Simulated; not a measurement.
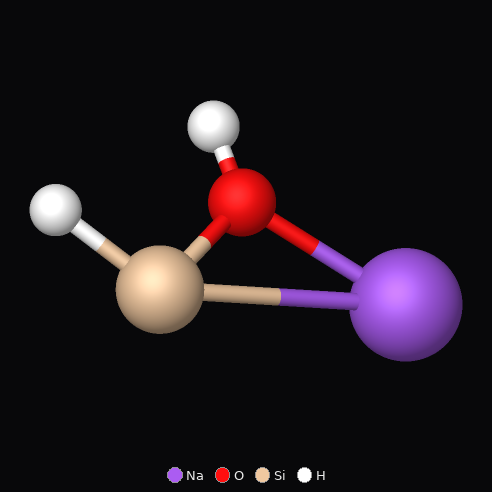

The picture comes from a calculation with the program.

A ball-and-stick model of a molecule. Every bond is drawn as one stick, whatever its order.

The species has charge +1 and is a spin singlet.

**Count the atoms of each element.**

H2NaOSi(+), 5 atoms: 2 hydrogen, 1 sodium, 1 oxygen and 1 silicon.

**Which point group does it belong to?**

Cs.

**How many bonds of each kind are drawn?**

1 Na–O, 1 Si–H, 1 O–Si, 1 Na–Si, 1 O–H. Sticks follow a distance rule.

**How many sets of symmetry-equivalent atoms are there?**

5: 1 Na, 1 O, 1 Si, 1 H, 1 H.

The PBE0-D4/def2-TZVP run behind this (5 atoms in its input) took 25 s of wall time on 2 threads of Arm Neoverse N1. The host was shared, so the time is rough. The program was a development build.
